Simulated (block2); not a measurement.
# C2H3NS (SMILES [H]/N=C\C=S), step by step

Wanted: a single-point energy (singlet C2H3NS, DMRG-CASCI(11 orbitals)/def2-SVP), then the energy (singlet C2H3NS, DMRG-CASCI(11 orbitals)/def2-SVP), then a single-point energy (triplet C2H3NS, DMRG-CASCI(11 orbitals)/def2-SVP) of C2H3NS. The job is set up through a Python script.

The results are computed with block2 0.5.4.

2 further runs of the same task are left out: 2 set aside as unsound or not needed.

## 1. The system as given

C2H3NS has 7 atoms, charge 0, and is taken as a singlet. SMILES: `[H]/N=C\C=S`. Geometry: relaxed at GFN2-xTB. This is one conformer, not always the lowest.

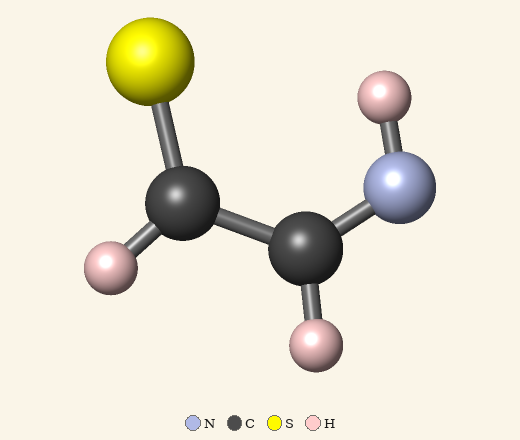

The structure, seen from a chosen angle (nitrogen light blue, carbon dark grey, sulfur yellow, hydrogen pink).

## 2. The energy at DMRG-CASCI(11 orbitals)/def2-SVP (start occupation bias 0.1) (run 1)

Contents of job.py:

```python
import numpy as np
from pyscf import gto, mcscf, mp, scf
from pyblock2._pyscf.ao2mo import integrals as itg
from pyblock2.driver.core import DMRGDriver, SymmetryTypes

geom = """
N     -1.078400     1.035590    -0.282490
C      0.070870     0.688460     0.095910
C      0.594440    -0.674440     0.144260
S     -0.277810    -1.970360    -0.297450
H     -1.670120     0.254220    -0.575660
H      0.747160     1.474430     0.420580
H      1.613870    -0.807900     0.494850
"""
mol = gto.M(
    atom=geom,
    basis="def2-svp",
    verbose=4,
)
print("basis functions: %d" % (mol.nao))
mf = scf.RHF(mol)
mf.conv_tol = 1e-10
mf.max_cycle = 200
mf.kernel()
if not mf.converged:
    mf = mf.newton().run(mf.mo_coeff, mf.mo_occ)
print("E(SCF): %.10f" % (mf.e_tot))
# rotate to MP2 natural orbitals
occ_no, mo = mcscf.addons.make_natural_orbitals(mp.MP2(mf, frozen=8).run())
mf.mo_coeff = mo
ncas, n_elec, spin, ecore, h1e, g2e, orb_sym = itg.get_rhf_integrals(mf, ncore=13, ncas=11, pg_symm=False, g2e_symm=8)
drv = DMRGDriver(scratch="./tmp", symm_type=SymmetryTypes.SU2, stack_mem=1500 << 20, n_threads=1)
drv.initialize_system(n_sites=ncas, n_elec=n_elec, spin=spin, orb_sym=orb_sym)
mpo = drv.get_qc_mpo(h1e=h1e, g2e=g2e, ecore=ecore, iprint=1)
occs = np.array([1.9] * 6 + [0.1] * 5)
mps = drv.get_random_mps(tag="GS", bond_dim=50, nroots=1, occs=occs)
bond_dims = [50] * 2 + [75] * 2 + [100] * 3
noises = [0.0001] * 2 + [0.0001] * 2 + [1e-05] * 3 + [0]
thrds = [1e-08] * 7
e = drv.dmrg(mpo, mps, n_sweeps=13, tol=1e-07, bond_dims=bond_dims, noises=noises, thrds=thrds, iprint=1)
ms, dws, es = drv.get_dmrg_results()
print("DW: %.3e" % (dws[-1]))
print(f"total energy: {e:.10f}")
dm1 = drv.get_1pdm(mps)
print("NOONs:", np.round(np.linalg.eigvalsh(dm1)[::-1], 5).tolist())
c_act = mf.mo_coeff[:, 13:24]
dm_ao = c_act @ dm1 @ c_act.T + 2 * mf.mo_coeff[:, :13] @ mf.mo_coeff[:, :13].T
print("dipole moment (debye):", np.round(scf.hf.dip_moment(mol, dm_ao, verbose=0), 4).tolist())
print(f"largest bipartite entropy: {max(drv.get_bipartite_entanglement(mps)):.4f}")
csf, coef = drv.get_csf_coefficients(mps, cutoff=0.05, iprint=1)
print("leading coefficient squared: %.4f" % (np.max(np.abs(coef)) ** 2))
# exact diagonalisation in the same space
ci = mcscf.CASCI(mf, 11, (6, 6))
ci.fix_spin_(ss=0)
ci.fcisolver.conv_tol = 1e-10
ci.fcisolver.max_cycle = 200
ci.kernel()
print(f"E(FCI): {ci.e_tot:.10f}")
```

Started as:

```console
$ python job.py
```

The log of the run:

```text
[INPUT] verbose = 4
[... 69 lines left out ...]
converged SCF energy = -529.180866988839
[... 10 lines left out ...]
integral symmetrize error =  0.0
integral cutoff error =  0.0
[... 50 lines left out ...]
total energy: -529.2926020218
[... 1 line left out ...]
dipole moment (debye): [1.6897, -0.3814, 0.565]
[... 3 lines left out ...]
Sum of weights of included CSF =    0.962645026209639
[... 11 lines left out ...]
******** <class 'pyscf.mcscf.casci.CASCI'> ********
CAS (6e+6e, 11o), ncore = 13, nvir = 51
natorb = False
canonicalization = True
sorting_mo_energy = False
max_memory 1800 MB (current use 305 MB)
******** <class 'pyscf.fci.addons.SpinPenaltyFCISolver'> ********
max. cycles = 200
conv_tol = 1e-10
davidson only = True
linear dependence = 1e-12
level shift = 0.001
max iter space = 12
max_memory 1800 MB
nroots = 1
pspace_size = 400
spin = None
Density matrix diagonal elements [1.9952123  1.98837325 1.99028085 1.97449075 1.93940003 1.91035635
 0.10022712 0.05262822 0.02586141 0.01336475 0.00980498]
CASCI converged
CASCI E = -529.292758088319  E(CI) = -26.6127355289998  S^2 = 0.0000000
E(FCI): -529.2927580883
```

Run time: 14 s. Hardware: 1 thread of Arm Neoverse V1, shared host; peak memory 0.32 GiB.

## 3. The distorted shape: a single-point energy at DMRG-CASCI(11 orbitals)/def2-SVP (reverse schedule (90, 75, 60, 45), start occupation bias 0.2) (run 2)

Contents of run_dmrg.py:

```python
import numpy as np
from pyscf import gto, mcscf, mp, scf
from pyblock2._pyscf.ao2mo import integrals as itg
from pyblock2.driver.core import DMRGDriver, SymmetryTypes
from scipy.stats import linregress

mol = gto.M(atom=[
    ("N", (-1.706692, 2.671091, -0.340511)),
    ("C", (-0.557422, 2.323961, 0.037889)),
    ("C", (0.594440, -0.674440, 0.144260)),
    ("S", (-0.277810, -1.970360, -0.297450)),
    ("H", (-2.298412, 1.889721, -0.633681)),
    ("H", (0.118868, 3.109931, 0.362559)),
    ("H", (1.613870, -0.807900, 0.494850)),
], basis="def2-svp", charge=0, verbose=3)
print("basis functions: %d" % (mol.nao))
mf = scf.RHF(mol)
mf.conv_tol = 1e-10
mf.max_cycle = 200
mf.kernel()
if not mf.converged:
    mf = mf.newton().run(mf.mo_coeff, mf.mo_occ)
print(f"SCF energy: {mf.e_tot:.10f}")
occ_no, mo = mcscf.addons.make_natural_orbitals(mp.MP2(mf, frozen=8).run())
mf.mo_coeff = mo
ncas, n_elec, spin, ecore, h1e, g2e, orb_sym = itg.get_rhf_integrals(mf, ncore=13, ncas=11, pg_symm=False, g2e_symm=1)
dmrg = DMRGDriver(scratch="./tmp", symm_type=SymmetryTypes.SU2, stack_mem=1500 << 20, n_threads=1)
idx = dmrg.orbital_reordering(h1e, g2e, method="fiedler")
print("orbital order:", idx.tolist())
h1e = h1e[np.ix_(idx, idx)]
g2e = g2e[np.ix_(idx, idx, idx, idx)]
orb_sym = np.array(orb_sym)[idx]
dmrg.initialize_system(n_sites=ncas, n_elec=n_elec, spin=spin, orb_sym=orb_sym)
mpo = dmrg.get_qc_mpo(h1e=h1e, g2e=g2e, ecore=ecore, iprint=0)
occs = np.array([1.8] * 6 + [0.2] * 5)[idx]
psi = dmrg.get_random_mps(tag="GS", bond_dim=12, nroots=1, occs=occs)
bond_dims = [12] * 4 + [25] * 4 + [50] * 3 + [100] * 4
noises = [0.001] * 4 + [0.0001] * 4 + [0.0001] * 3 + [1e-05] * 4 + [0]
thrds = [1e-08] * 15
e = dmrg.dmrg(mpo, psi, n_sweeps=21, tol=1e-06, bond_dims=bond_dims, noises=noises, thrds=thrds, iprint=1)
ms, dws, es = dmrg.get_dmrg_results()
print("discarded weight: %.3e" % (dws[-1]))
print(f"final energy: {e:.10f}")
dm1 = dmrg.get_1pdm(psi)
print("natural occupations:", np.round(np.linalg.eigvalsh(dm1)[::-1], 5).tolist())
c_act = mf.mo_coeff[:, 13:24][:, idx]
dm_ao = c_act @ dm1 @ c_act.T + 2 * mf.mo_coeff[:, :13] @ mf.mo_coeff[:, :13].T
print("dipole / D:", np.round(scf.hf.dip_moment(mol, dm_ao, verbose=0), 4).tolist())
print(f"max block entropy: {max(dmrg.get_bipartite_entanglement(psi)):.4f}")
csf, coef = dmrg.get_csf_coefficients(psi, cutoff=0.05, iprint=1)
print(f"leading coefficient squared: {np.max(np.abs(coef)) ** 2:.4f}")
psi = dmrg.adjust_mps(psi, dot=2)[0]
back = [90, 75, 60, 45]
dmrg.dmrg(mpo, psi, n_sweeps=4 * len(back), tol=0, bond_dims=[m for m in back for _ in range(4)], noises=[0] * (4 * len(back)), thrds=[1e-9] * (4 * len(back)), iprint=1)
ms, dws, es = dmrg.get_dmrg_results()
ms, dws, es = ms[3::4], dws[3::4], np.array(es)[3::4, 0]
fit = linregress(dws, es)
print("bond dimensions:", np.round(ms, 1).tolist())
print("DW(M):", np.round(dws, 12).tolist())
print("E(M):", np.round(es, 9).tolist())
print("E(DW -> 0): %.8f" % (fit.intercept))
print("error estimate: %.3e" % (abs(fit.intercept - es.min()) / 5))
ci = mcscf.CASCI(mf, 11, (6, 6))
ci.fix_spin_(ss=0)
ci.fcisolver.conv_tol = 1e-10
ci.fcisolver.max_cycle = 200
ci.kernel()
print(f"FCI energy: {ci.e_tot:.10f}")
```

Started as:

```console
$ python run_dmrg.py
```

The log of the run:

```text
basis functions: 75
converged SCF energy = -528.956710804144
SCF energy: -528.9567108041
E(RMP2) = -529.574780690746  E_corr = -0.618069886601256
E(SCS-RMP2) = -529.567436726543  E_corr = -0.610725922398232
orbital order: [3, 8, 10, 6, 1, 5, 2, 0, 9, 7, 4]

Sweep =    0 | Direction =  forward | Bond dimension =   12 | Noise =  1.00e-03 | Dav threshold =  1.00e-08
Time elapsed =      0.105 | E =    -529.1402126544 | DW = 9.37455e-05

[... 45 lines left out ...]
discarded weight: 2.018e-06
final energy: -529.1588558637
[... 1 line left out ...]
dipole / D: [1.2001, -0.5338, 0.3749]
[... 3 lines left out ...]
Sum of weights of included CSF =    0.957953707895535
[... 60 lines left out ...]
Sweep =   14 | Direction =  forward | Bond dimension =   45 | Noise =  0.00e+00 | Dav threshold =  1.00e-09
Time elapsed =     10.418 | E =    -529.1587827605 | DE = 7.27e-07 | DW = 3.71225e-05

Sweep =   15 | Direction = backward | Bond dimension =   45 | Noise =  0.00e+00 | Dav threshold =  1.00e-09
Time elapsed =     10.811 | E =    -529.1587826999 | DE = 6.06e-08 | DW = 3.70489e-05

bond dimensions: [90, 75, 60, 45]
DW(M): [3.037065e-06, 5.682154e-06, 1.3028285e-05, 3.7048911e-05]
E(M): [-529.158853112, -529.158845139, -529.158828013, -529.1587827]
E(DW -> 0): -529.15885706
error estimate: 7.898e-07
CASCI E = -529.158862502743  E(CI) = -22.6529071640831  S^2 = 0.0000000
FCI energy: -529.1588625027
```

Run time: 27 s. Hardware: 1 thread of Arm Neoverse V1, shared host; peak memory 0.34 GiB.

## 4. The triplet: a single-point energy at DMRG-CASCI(11 orbitals)/def2-SVP (reverse schedule (90, 75, 60, 45), start occupation bias 0.1) (run 5)

Contents of mol.xyz:

```xyz
7
C2H3NS
N     -1.078400     1.035590    -0.282490
C      0.070870     0.688460     0.095910
C      0.594440    -0.674440     0.144260
S     -0.277810    -1.970360    -0.297450
H     -1.670120     0.254220    -0.575660
H      0.747160     1.474430     0.420580
H      1.613870    -0.807900     0.494850
```

Contents of block2_dmrg.py:

```python
import numpy as np
from pyscf import gto, mcscf, mp, scf
from pyblock2._pyscf.ao2mo import integrals as itg
from pyblock2.driver.core import DMRGDriver, SymmetryTypes
from scipy.stats import linregress

geom = "mol.xyz"
mol = gto.M(
    atom=geom,
    basis="def2-svp",
    spin=2,
    verbose=4,
)
print("nao = %d" % (mol.nao))
mf = scf.ROHF(mol)
mf.conv_tol = 1e-10
mf.max_cycle = 200
mf.kernel()
if not mf.converged:
    mf = mf.newton().run(mf.mo_coeff, mf.mo_occ)
print("E(SCF) = %.10f" % (mf.e_tot))
# rotate to MP2 natural orbitals
occ_no, mo = mcscf.addons.make_natural_orbitals(mp.MP2(mf.to_uhf(), frozen=8).run())
mf.mo_coeff = mo
ncas, n_elec, spin, ecore, h1e, g2e, orb_sym = itg.get_rhf_integrals(mf, ncore=13, ncas=11, pg_symm=False, g2e_symm=1)
driver = DMRGDriver(scratch="./tmp", symm_type=SymmetryTypes.SU2, stack_mem=1500 << 20, n_threads=1)
# orbital ordering
idx = driver.orbital_reordering(h1e, g2e, method="fiedler")
print("orbital order:", idx.tolist())
h1e = h1e[np.ix_(idx, idx)]
g2e = g2e[np.ix_(idx, idx, idx, idx)]
orb_sym = np.array(orb_sym)[idx]
driver.initialize_system(n_sites=ncas, n_elec=n_elec, spin=spin, orb_sym=orb_sym)
mpo = driver.get_qc_mpo(h1e=h1e, g2e=g2e, ecore=ecore, iprint=1)
occs = np.array([1.9] * 5 + [1.0] * 2 + [0.1] * 4)[idx]
ket = driver.get_random_mps(tag="GS", bond_dim=25, nroots=1, occs=occs)
bond_dims = [25] * 2 + [50] * 3 + [100] * 4
noises = [0.0001] * 2 + [0.0001] * 3 + [1e-05] * 4 + [0]
thrds = [1e-09] * 9
e = driver.dmrg(mpo, ket, n_sweeps=15, tol=1e-06, bond_dims=bond_dims, noises=noises, thrds=thrds, iprint=1)
ms, dws, es = driver.get_dmrg_results()
print("DW = %.3e" % (dws[-1]))
print(f"E(final) = {e:.10f}")
csf, coef = driver.get_csf_coefficients(ket, cutoff=0.08, iprint=1)
print("c0^2 = %.4f" % (np.max(np.abs(coef)) ** 2))
# reverse schedule: lower the bond dimension without noise and extrapolate in the discarded weight
ket = driver.adjust_mps(ket, dot=2)[0]
back = [90, 75, 60, 45]
driver.dmrg(mpo, ket, n_sweeps=4 * len(back), tol=0, bond_dims=[m for m in back for _ in range(4)], noises=[0] * (4 * len(back)), thrds=[1e-9] * (4 * len(back)), iprint=1)
ms, dws, es = driver.get_dmrg_results()
ms, dws, es = ms[3::4], dws[3::4], np.array(es)[3::4, 0]
fit = linregress(dws, es)
print("bond dimensions =", np.round(ms, 1).tolist())
print("DW(M) =", np.round(dws, 12).tolist())
print("energies at each M =", np.round(es, 9).tolist())
print("extrapolated energy = %.8f" % (fit.intercept))
print("error estimate = %.3e" % (abs(fit.intercept - es.min()) / 5))
# exact diagonalisation in the same space
ci = mcscf.CASCI(mf, 11, (7, 5))
ci.fix_spin_(ss=2)
ci.fcisolver.conv_tol = 1e-10
ci.fcisolver.max_cycle = 200
ci.kernel()
print("exact diagonalisation = %.10f" % (ci.e_tot))
```

Started as:

```console
$ python block2_dmrg.py
```

The log of the run:

```text
[INPUT] verbose = 4
[... 73 lines left out ...]
converged SCF energy = -529.139505870428
[... 11 lines left out ...]
integral symmetrize error =  0.0
integral cutoff error =  0.0
[... 53 lines left out ...]
Sum of weights of included CSF =    0.956319110766128
[... 58 lines left out ...]
error estimate = 3.526e-05
[... 1 line left out ...]
******** <class 'pyscf.mcscf.casci.CASCI'> ********
CAS (7e+5e, 11o), ncore = 13, nvir = 51
natorb = False
canonicalization = True
sorting_mo_energy = False
max_memory 1800 MB (current use 334 MB)
******** <class 'pyscf.fci.addons.SpinPenaltyFCISolver'> ********
max. cycles = 200
conv_tol = 1e-10
davidson only = True
linear dependence = 1e-12
level shift = 0.001
max iter space = 12
max_memory 1800 MB
nroots = 1
pspace_size = 400
spin = None
Density matrix diagonal elements [1.98662587 1.98620109 1.98495742 1.98214603 1.93734776 1.01370565
 1.0021361  0.06128045 0.02168567 0.01160184 0.01231212]
CASCI converged
CASCI E = -529.221929976484  E(CI) = -26.3095877477238  S^2 = 2.0000000
exact diagonalisation = -529.2219299765
```

It took 28 s on 1 thread of Arm Neoverse V1, shared host; peak memory 0.33 GiB.

## 5. Outcome

```
                                                                                        quantity          value
                                           run 1, DMRG-CASCI(11 orbitals)/def2-SVP: total energy  -529.29260 Eh
run 1, DMRG-CASCI(11 orbitals)/def2-SVP: dipole moment (of the density that the program reports)         1.82 D
                                                                   distorted shape: total energy  -529.15886 Eh
                        distorted shape: dipole moment (of the density that the program reports)         1.37 D
                                                                           triplet: total energy  -529.22187 Eh
```
